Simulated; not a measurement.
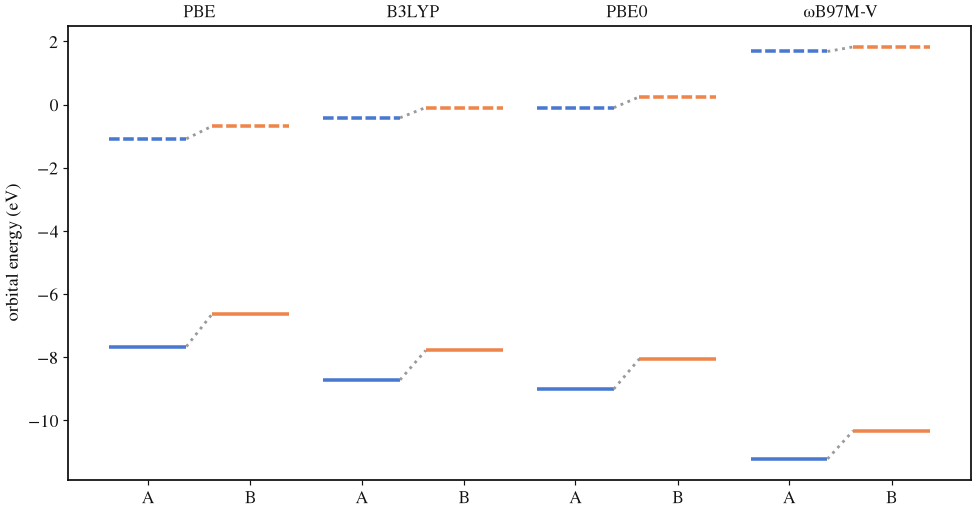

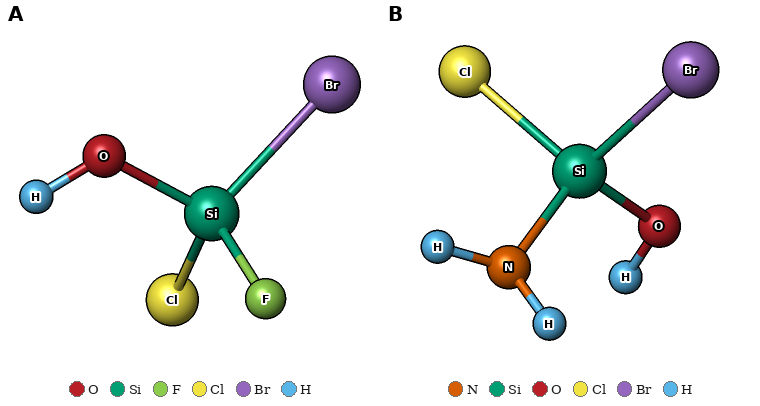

One change: A, SiHOBrClF (SMILES O[Si@@](F)(Cl)Br), becomes B, SiNH₃OBrCl (SMILES N[Si@@](O)(Cl)Br). F on Si is replaced by NH₂. HOMO (solid) and LUMO (dashed) computed in def2-TZVPP at PBE0-D4/def2-TZVP geometries, both minima by their frequencies, gas phase. Empty levels above zero depend strongly on the basis.

> What does the change do to HOMO and LUMO?

PBE: the HOMO rises by 1.03 eV, the LUMO rises by 0.40 eV, and the separation goes from 6.58 to 5.95 eV. B3LYP: the HOMO rises by 0.93 eV, the LUMO rises by 0.33 eV, and the separation goes from 8.30 to 7.69 eV. PBE0: the HOMO rises by 0.96 eV, the LUMO rises by 0.35 eV, and the separation goes from 8.91 to 8.30 eV. ωB97M-V: the HOMO rises by 0.89 eV, the LUMO rises by 0.15 eV, and the separation goes from 12.90 to 12.16 eV.

> Do the functionals agree on the effect?

They agree on the direction for both levels; the HOMO shift lies between 0.89 and 1.03 eV and the LUMO shift between 0.15 and 0.40 eV, while the separations themselves differ by up to 6.3 eV between functionals.
